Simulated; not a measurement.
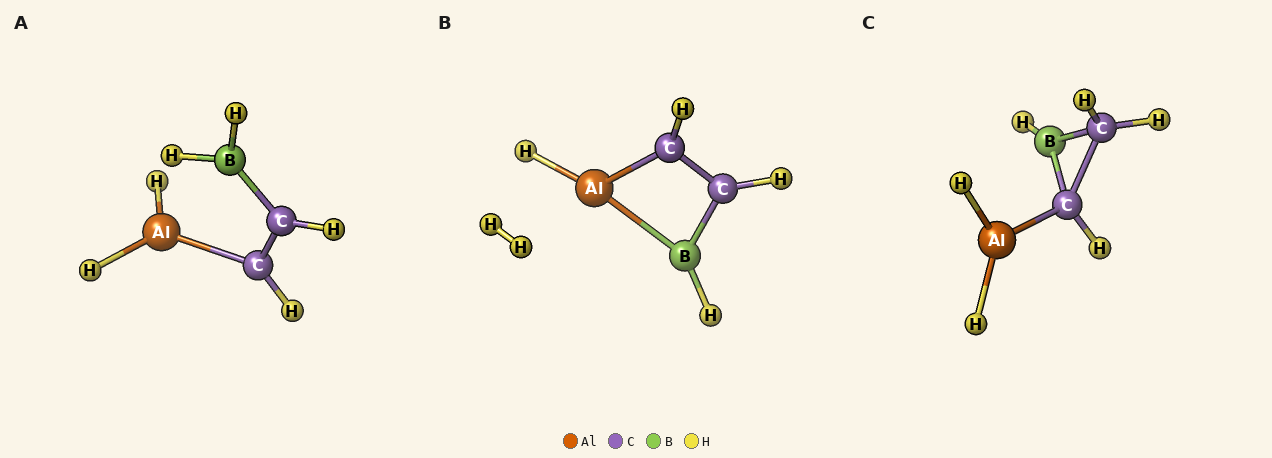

3 stationary structures of one formula. Geometries: PBE0-D4/def2-TZVP. Electronic energies: RHF-CCSD(T) (frozen core)/def2-TZVPP, without zero-point energy. No frequency run is at hand to confirm each as a minimum. Each is one conformer, not always the lowest.

> Which is lowest in energy, and by how much?

A is lowest; C lies 36.6 kJ/mol above it, B lies 138.5 kJ/mol above it.

Time and hardware: 3 timed runs behind this (CCSD(T)/def2-TZVPP; inputs of 10 atoms) took 23 to 24 s of wall time each, on 2 threads of AMD EPYC 9R45. The hosts were shared, so the times are rough. The program was a development build.
